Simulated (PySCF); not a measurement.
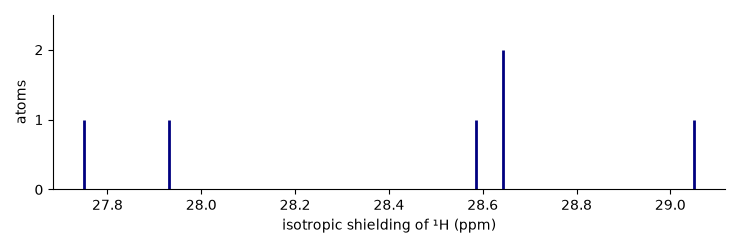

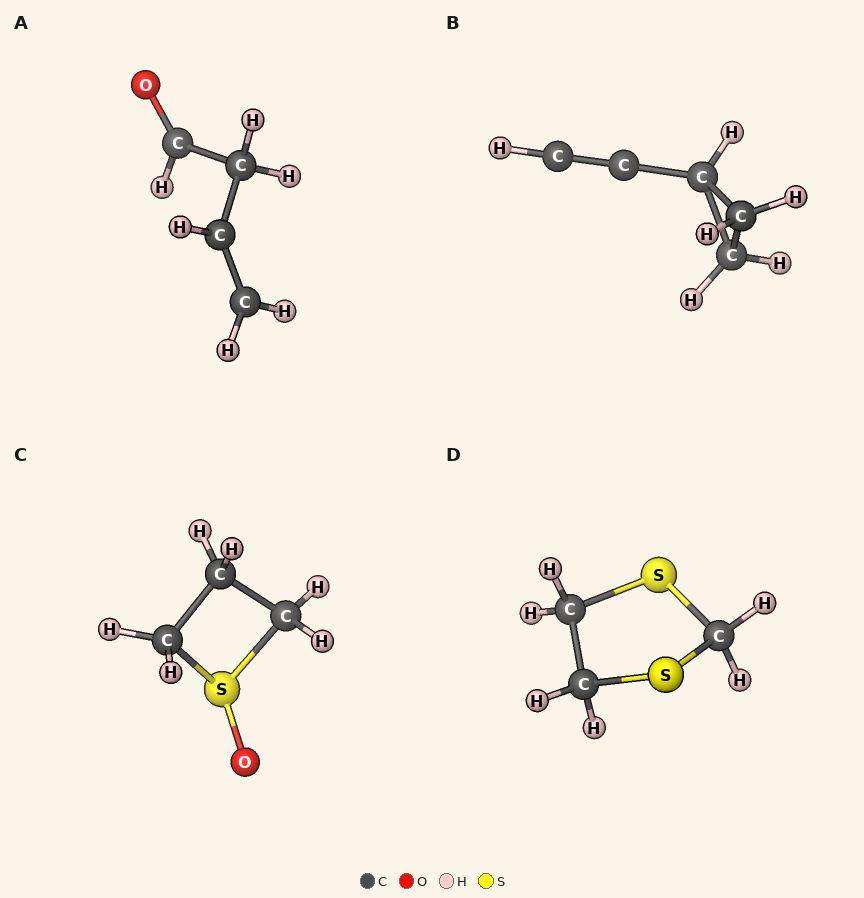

The sticks are computed shieldings of one of the molecules, for one fixed geometry (GFN2-xTB) with near-equal lines merged to their mean. Low shielding means a high chemical shift. Method: GIAO PBE0/pcSseg-1 NMR shielding, non-relativistic, gas phase (PySCF 2.14.0).

> Which molecule gives this pattern?

D, `C1CSCS1`. Its 6 H atoms give lines at 27.75, 27.93, 28.59, 28.64 (2 atoms), 29.05 ppm.

Run times: 4 timed runs behind this (PBE0/pcSseg-1 NMR shielding; inputs of 11 atoms) took 5.4 to 11 s of wall time each, on one thread (processor not recorded).
